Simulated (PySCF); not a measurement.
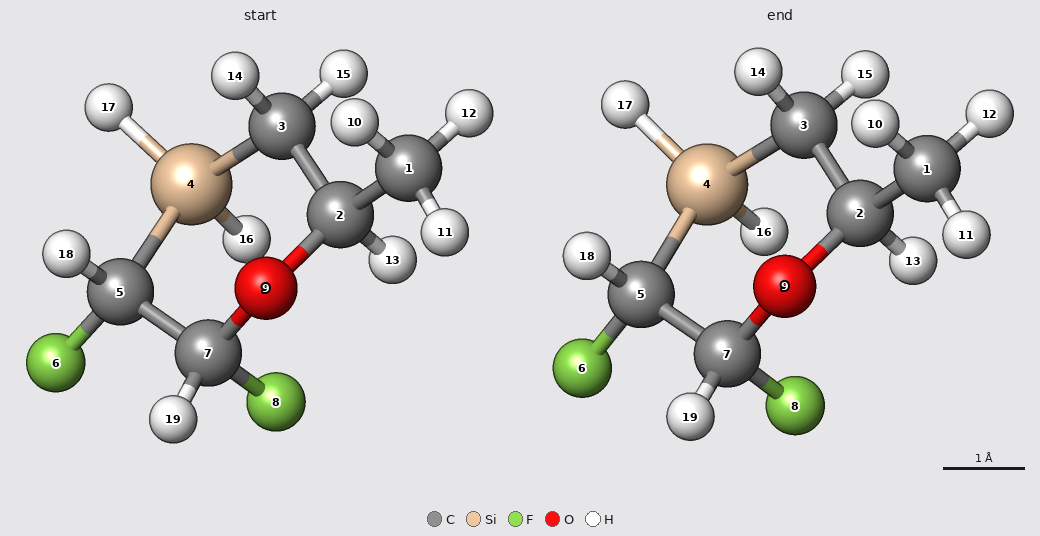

The structure of C5H10F2OSi before (left) and after (right) a relaxation, at one scale.

Style: ball-and-stick. Shown from a free direction.

The start comes from GFN2-xTB. Its atoms were then displaced at random by about 0.01 Å.

Method: PBE0-D3(BJ)/def2-SVP geometry optimisation, gas phase (PySCF 2.14.0, density-fitted response routines). 

> What changed between the two?

Over 7 geometry steps the energy falls by 14.4 kJ/mol. F6 moves most after the best rigid fit: 0.12 Å. By element the largest moves are F 0.12 Å, H 0.11 Å, Si 0.06 Å, C 0.04 Å, O 0.03 Å. Some distances before and after: C1–H11 1.056 → 1.100 Å, C1–C2 1.554 → 1.513 Å, C3–Si4 1.852 → 1.889 Å, Si4–H16 1.457 → 1.490 Å. Among the angles between lasting bonds that change: F6–C5–H18 105.4° → 108.7°, Si4–C5–H18 111.6° → 108.8°, H11–C1–H12 111.5° → 108.8°.

Cost: the PBE0-D3(BJ)/def2-SVP geometry optimisation behind this (19 atoms in its input) needed 2.3 min of wall time on one thread of Arm Neoverse V1, with a peak memory of 0.88 GiB. The host was shared with other jobs.
